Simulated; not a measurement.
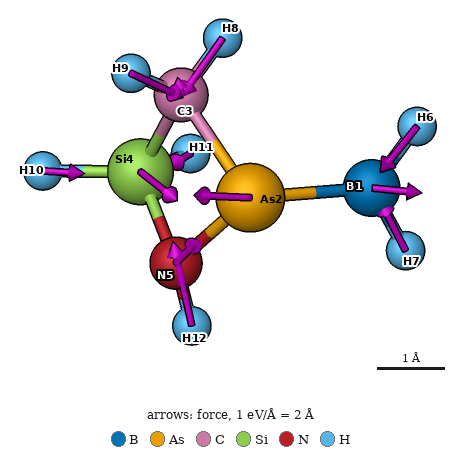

Starting geometry of CH₇AsBNSi with the computed forces as purple arrows. The picture is a ball-and-stick view, seen at a tilt.

The start comes from PBE-D4/def2-SVP.

The calculation used RKS PBE0-D4/def2-TZVP.

Input
```yaml
crystal:
  periodic: [false, false, false]
  atoms:
    - {symbol: B, position_ang: [-1.770762, 1.366963, 0.220717]}
    - {symbol: As, position_ang: [0.208089, 1.269639, 0.405592]}
    - {symbol: C, position_ang: [0.614350, -0.544857, 1.183555]}
    - {symbol: Si, position_ang: [0.875561, -1.172719, -0.597438]}
    - {symbol: N, position_ang: [0.973567, 0.484895, -1.159139]}
    - {symbol: H, position_ang: [-2.424190, 1.417014, 1.248453]}
    - {symbol: H, position_ang: [-2.279537, 1.676028, -0.839856]}
    - {symbol: H, position_ang: [-0.222162, -0.983002, 1.757531]}
    - {symbol: H, position_ang: [1.519776, -0.485946, 1.817762]}
    - {symbol: H, position_ang: [2.105637, -2.001441, -0.866439]}
    - {symbol: H, position_ang: [-0.337011, -1.960700, -1.047643]}
    - {symbol: H, position_ang: [0.813682, 0.878925, -2.089193]}
basis:
  gaussian: {orbitals: def2-TZVP}
hamiltonian: {xc: pbe0, dispersion: d4}
relax: {f_tol: 0.005, max_steps: 150}
```

Run as
```bash
dft run in.yaml --threads 4 --pin off --events-out ev --progress --plain --max-ram 10444MiB
```

**What follows when this structure is relaxed?**

It isn't relaxed: the largest force vector, on H12, is 0.69 eV/Å. The final displacements have little in common with the starting forces (cosine between the two patterns 0.21). H11 moves most after the best rigid fit: 0.22 Å. Largest moves by element: H 0.22 Å, B 0.10 Å, Si 0.09 Å, As 0.06 Å, N 0.05 Å, C 0.04 Å. Near-neighbour distances that change, for instance: Si4–N5 1.753 → 1.723 Å, C3–Si4 1.906 → 1.880 Å, B1–H6 1.219 → 1.197 Å, As2–N5 1.911 → 1.889 Å. Among the angles between lasting bonds that change: B1–As2–C3 106.3° → 102.8°, B1–As2–N5 110.0° → 107.5°. The energy falls by 6.60 kJ/mol in 13 accepted moves (15 points after the start). Largest force component: 0.62 eV/Å at the start, 0.0036 eV/Å at the end. The line search rejected the trial steps at points 3, 11 of the run, counted from 0. Cost: 76 s on 4 threads of Arm Neoverse V2, with other jobs on the host.
